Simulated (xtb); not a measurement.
# GFN2-xTB run of AlBrCl (SMILES [Cl][Al][Br])

Aim: a geometry optimisation of AlBrCl. 

Program for the calculation: xtb 6.7.1.

5 further runs of the same task are left out: 5 set aside as unsound or not needed.

**1. Starting point**

AlBrCl: 3 atoms, total charge 0, spin state doublet. As SMILES, `[Cl][Al][Br]`. All atoms were displaced at random from a relaxed shape. The run starts from this shape.

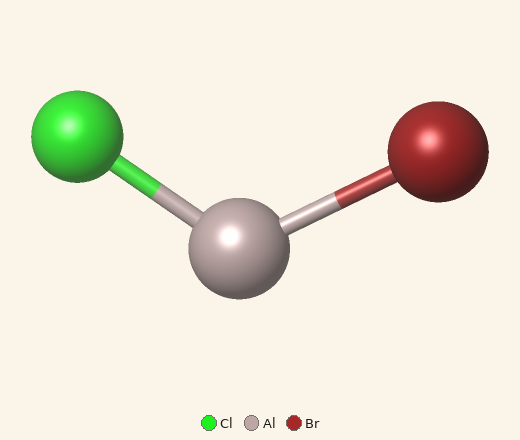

Viewed from a chosen angle; chlorine green, aluminium light grey, bromine red.

**2. A structure relaxation at GFN2-xTB**

Input file detailed.inp:

```
$chrg 0
$spin 1
$end
```

Input file input.xyz:

```xyz
3

Cl     0.37439     1.78423     0.37310
Al    -0.63215     0.13328    -0.37047
Br     0.27024    -2.02246     0.02976
```

The run is started by

```bash
$ xtb input.xyz --input detailed.inp -o vtight --gfn 2 > run.log 2> xtb.err
```

Output:

```text
* xtb version 6.7.1
   ID    Z sym.   atoms
    1   17 Cl     1
    2   13 Al     2
    3   35 Br     3

           -------------------------------------------------
          |                Calculation Setup                |
           -------------------------------------------------

          program call               : xtb input.xyz --input detailed.inp -o vtight --gfn 2
          coordinate file            : input.xyz
          omp threads                :                     1

           -------------------------------------------------
          |                 G F N 2 - x T B                 |
           -------------------------------------------------

      * Hamiltonian:
        H0-scaling (s, p, d)           1.850000    2.230000    2.230000
        zeta-weighting                 0.500000
      * Dispersion:
        s8                             2.700000
        a1                             0.520000
        a2                             5.000000
        s9                             5.000000
      * Repulsion:
        kExp                           1.500000    1.000000
        rExp                           1.000000
      * Coulomb:
        alpha                          2.000000
        third order                    shell-resolved
        anisotropic                    true
        a3                             3.000000
        a5                             4.000000
        cn-shift                       1.200000
        cn-exp                         4.000000
        max-rad                        5.000000

          ...................................................
          :                      SETUP                      :
          :.................................................:
          :  # basis functions                  30          :
          :  # atomic orbitals                  27          :
          :  # shells                            9          :
          :  # electrons                        17          :
          :  max. iterations                   250          :
          :  Hamiltonian                  GFN2-xTB          :
          :  restarted?                      false          :
          :  GBSA solvation                  false          :
          :  PC potential                    false          :
          :  electronic temp.          300.0000000     K    :
          :  accuracy                    1.0000000          :
          :  -> integral cutoff          0.2500000E+02      :
          :  -> integral neglect         0.1000000E-07      :
          :  -> SCF convergence          0.1000000E-05 Eh   :
          :  -> wf. convergence          0.1000000E-03 e    :
          :  Broyden damping             0.4000000          :
          :  net charge                          0          :
          :  unpaired electrons                  1          :
          ...................................................

 iter      E             dE          RMSdq      gap      omega  full diag
   1     -9.7798090 -0.977981E+01  0.143E+01    2.19       0.0  T
   2     -9.7921038 -0.122948E-01  0.103E+01    2.56       1.0  T
   3     -9.7882851  0.381865E-02  0.500E+00    3.33       1.0  T
[... 14 lines of this table left out ...]
  18     -9.7970073 -0.611919E-10  0.239E-04    3.10     241.8  T

   *** convergence criteria satisfied after 18 iterations ***

         #    Occupation            Energy/Eh            Energy/eV
      -------------------------------------------------------------
         1        2.0000           -1.0717548             -29.1639
       ...           ...                  ...                  ...
         3        2.0000           -0.5081040             -13.8262
         4        2.0000           -0.4691556             -12.7664
         5        2.0000           -0.4686120             -12.7516
[... 8 lines of this table left out ...]
        14                         -0.0902678              -2.4563
       ...                                ...                  ...
        27                          1.0917078              29.7069
      -------------------------------------------------------------
                  HL-Gap            0.1137833 Eh            3.0962 eV
             Fermi-level           -0.3456499 Eh           -9.4056 eV

 SCC (total)                   0 d,  0 h,  0 min,  0.016 sec
 SCC setup                      ...        0 min,  0.000 sec (  0.863%)
 Dispersion                     ...        0 min,  0.000 sec (  0.209%)
 classical contributions        ...        0 min,  0.000 sec (  0.124%)
 integral evaluation            ...        0 min,  0.002 sec ( 10.106%)
 iterations                     ...        0 min,  0.012 sec ( 74.202%)
 molecular gradient             ...        0 min,  0.002 sec ( 12.958%)
 printout                       ...        0 min,  0.000 sec (  1.385%)

[... 3 lines left out ...]
         :: total energy              -9.782902505488 Eh    ::
[... 39 lines left out ...]
          :   energy convergence         0.1000000E-06 Eh   :
          :   grad. convergence          0.2000000E-03 Eh/α :
[... 25 lines left out ...]
 * total energy  :    -9.7829025 Eh     change       -0.4480150E-10 Eh
[... 16 lines left out ...]
 * total energy  :    -9.7816431 Eh     change        0.1259430E-02 Eh
[... 16 lines left out ...]
 * total energy  :    -9.7849393 Eh     change       -0.3296210E-02 Eh
[... 16 lines left out ...]
 * total energy  :    -9.7850421 Eh     change       -0.1028200E-03 Eh
[... 16 lines left out ...]
 * total energy  :    -9.7850518 Eh     change       -0.9671294E-05 Eh
[... 16 lines left out ...]
 * total energy  :    -9.7850520 Eh     change       -0.2488678E-06 Eh
[... 17 lines left out ...]
 * total energy  :    -9.7850521 Eh     change       -0.8574840E-07 Eh
[... 4 lines left out ...]
   *** GEOMETRY OPTIMIZATION CONVERGED AFTER 7 ITERATIONS ***
[... 2 lines left out ...]
 total energy gain   :        -0.0021496 Eh       -1.3489 kcal/mol
[... 15 lines left out ...]
 final structure:
[... 21 lines left out ...]
          |                Final Singlepoint                |
[... 18 lines left out ...]
          :  -> SCF convergence          0.1000000E-05 Eh   :
          :  -> wf. convergence          0.1000000E-03 e    :
[... 5 lines left out ...]
 iter      E             dE          RMSdq      gap      omega  full diag
   1     -9.8047337 -0.980473E+01  0.277E-04    3.02       0.0  T
   2     -9.8047337 -0.726885E-11  0.141E-04    3.02     410.3  T
   3     -9.8047337 -0.401634E-11  0.165E-04    3.02     350.5  T

   *** convergence criteria satisfied after 3 iterations ***

         #    Occupation            Energy/Eh            Energy/eV
      -------------------------------------------------------------
         1        2.0000           -1.0722890             -29.1785
       ...           ...                  ...                  ...
         3        2.0000           -0.5095038             -13.8643
         4        2.0000           -0.4700065             -12.7895
         5        2.0000           -0.4697142             -12.7816
[... 8 lines of this table left out ...]
        14                         -0.1047432              -2.8502
       ...                                ...                  ...
        27                          1.2730940              34.6427
      -------------------------------------------------------------
                  HL-Gap            0.1110369 Eh            3.0215 eV
             Fermi-level           -0.3368014 Eh           -9.1648 eV

 SCC (total)                   0 d,  0 h,  0 min,  0.005 sec
 SCC setup                      ...        0 min,  0.000 sec (  1.873%)
 Dispersion                     ...        0 min,  0.000 sec (  0.408%)
 classical contributions        ...        0 min,  0.000 sec (  0.142%)
 integral evaluation            ...        0 min,  0.001 sec ( 26.939%)
 iterations                     ...        0 min,  0.001 sec ( 25.685%)
 molecular gradient             ...        0 min,  0.002 sec ( 40.820%)
 printout                       ...        0 min,  0.000 sec (  3.531%)

         :::::::::::::::::::::::::::::::::::::::::::::::::::::
         ::                     SUMMARY                     ::
         :::::::::::::::::::::::::::::::::::::::::::::::::::::
         :: total energy              -9.785052112198 Eh    ::
         :: gradient norm              0.000000680786 Eh/a0 ::
         :: HOMO-LUMO gap              3.021466648136 eV    ::
         ::.................................................::
         :: SCC energy                -9.804733690387 Eh    ::
         :: -> isotropic ES            0.022183631696 Eh    ::
         :: -> anisotropic ES          0.000019111134 Eh    ::
         :: -> anisotropic XC         -0.010533367740 Eh    ::
         :: -> dispersion             -0.002123914187 Eh    ::
         :: repulsion energy           0.019681578190 Eh    ::
         :: add. restraining           0.000000000000 Eh    ::
         :: total charge               0.000000000000 e     ::
         :::::::::::::::::::::::::::::::::::::::::::::::::::::

           -------------------------------------------------
          |                Property Printout                |
           -------------------------------------------------

    * Orbital Energies and Occupations

         #    Occupation            Energy/Eh            Energy/eV
      -------------------------------------------------------------
         1        2.0000           -1.0722890             -29.1785
         2        2.0000           -0.8405915             -22.8737
         3        2.0000           -0.5095038             -13.8643
[... 16 lines of this table left out ...]
        20                          0.0169348               0.4608
       ...                                ...                  ...
        27                          1.2730940              34.6427
      -------------------------------------------------------------
                  HL-Gap            0.1110369 Eh            3.0215 eV
             Fermi-level           -0.3368014 Eh           -9.1648 eV

     #   Z          covCN         q      C6AA      α(0)
     1  17 Cl       0.769    -0.166   104.186    15.614
     2  13 Al       1.560     0.360   196.035    34.428
     3  35 Br       0.791    -0.194   190.026    22.225

 Mol. C6AA /au·bohr⁶  :       1388.819668
 Mol. C8AA /au·bohr⁸  :      93861.183738
 Mol. α(0) /au        :         72.266092

Wiberg/Mayer (AO) data.
largest (>0.10) Wiberg bond orders for each atom

 ---------------------------------------------------------------------------
     #   Z sym  total        # sym  WBO       # sym  WBO       # sym  WBO
 ---------------------------------------------------------------------------
     1  17 Cl   1.440 --     2 Al   1.377
     2  13 Al   2.687 --     1 Cl   1.377     3 Br   1.309
     3  35 Br   1.371 --     2 Al   1.309
 ---------------------------------------------------------------------------

Topologies differ in total number of bonds
Writing topology from bond orders to xtbtopo.mol

molecular dipole:
                 x           y           z       tot (Debye)
 q only:       -0.538       0.246      -0.315
   full:       -0.589       1.291      -0.270       3.671
molecular quadrupole (traceless):
                xx          xy          yy          xz          yz          zz
 q only:        2.693      -0.188      -5.068       0.212      -0.649       2.375
  q+dip:        4.563       2.262      -8.948       0.445       0.484       4.385
   full:        5.160       1.988     -10.810      -0.289       0.050       5.650

           -------------------------------------------------
          |                Geometry Summary                 |
           -------------------------------------------------

      molecular mass/u    :      142.3380039
   center of mass at/Å    :        0.1006251      -0.6728145       0.0237320
  moments of inertia/u·Å² :        0.1836018E+02   0.3937425E+03   0.4121027E+03
rotational constants/cm⁻¹ :        0.9181627E+00   0.4281385E-01   0.4090639E-01

 * 2 selected distances

     #   Z          #   Z                                           value/Å
     1  17 Cl       2  13 Al                                      2.0404308 (min)
     2  13 Al       3  35 Br                                      2.2979046 (max)

 * 2 distinct bonds (by element types)

   Z      Z             #   av. dist./Å        max./Å        min./Å
  13 Al  17 Cl          1     2.0404308     2.0404308     2.0404308
  13 Al  35 Br          1     2.2979046     2.2979046     2.2979046

optimized geometry written to: xtbopt.xyz

           -------------------------------------------------
          | TOTAL ENERGY               -9.785052112198 Eh   |
          | GRADIENT NORM               0.000000680786 Eh/α |
          | HOMO-LUMO GAP               3.021466648136 eV   |
           -------------------------------------------------

------------------------------------------------------------------------
------------------------------------------------------------------------
 total:
 * wall-time:     0 d,  0 h,  0 min,  0.115 sec
 *  cpu-time:     0 d,  0 h,  0 min,  0.099 sec
 * ratio c/w:     0.864 speedup
 SCF:
 * wall-time:     0 d,  0 h,  0 min,  0.016 sec
 *  cpu-time:     0 d,  0 h,  0 min,  0.012 sec
 * ratio c/w:     0.777 speedup
 ANC optimizer:
 * wall-time:     0 d,  0 h,  0 min,  0.073 sec
 *  cpu-time:     0 d,  0 h,  0 min,  0.065 sec
 * ratio c/w:     0.888 speedup
```

Standard error:

```text
normal termination of xtb
```

It took 0.17 s on 1 thread of Intel Xeon at 2.50GHz (Skylake/Cascade Lake), shared host.

Steps, from the record of the run:

| step | energy from the first frame kept (eV) |
| --- | --- |
| 0 | 0.0000 |
| 1 | 0.0343 |
| 2 | -0.0554 |
| 3 | -0.0582 |
| 4 | -0.0585 |
| 5 | -0.0585 |
| 6 | -0.0585 |

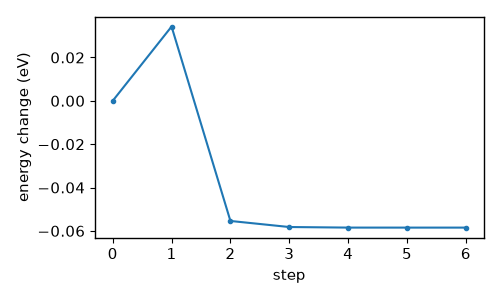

Energy along the run.

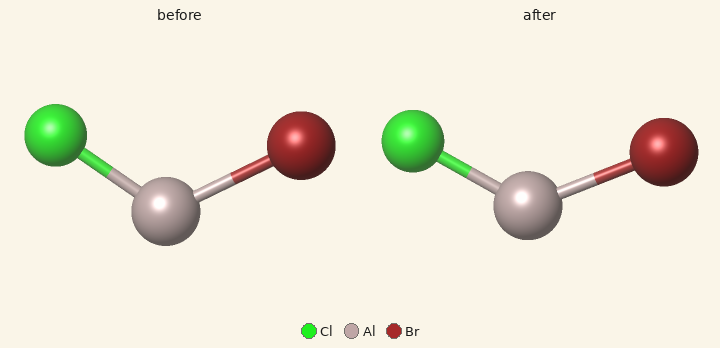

Before and after, at one scale.

After the run. Bond lengths: Cl1–Al2 2.040 Å, Al2–Br3 2.298 Å. Angles: Cl1–Al2–Br3 128.5°.

**3. Outcome**

Level: GFN2-xTB.

```
                      quantity         value
       total energy at the end   -9.78505 Eh
                 dipole moment        3.67 D
   HOMO energy (partly filled)      -9.27 eV
                   LUMO energy      -6.24 eV
             dispersion energy  -5.58 kJ/mol
mean polarisability (D4 model)    72.3 bohr³
```

At the final geometry: Bond lengths: Cl1–Al2 2.040 Å, Al2–Br3 2.298 Å. Angles: Cl1–Al2–Br3 128.5°. The optimisation took 7 steps and changed the energy by -0.058 eV.
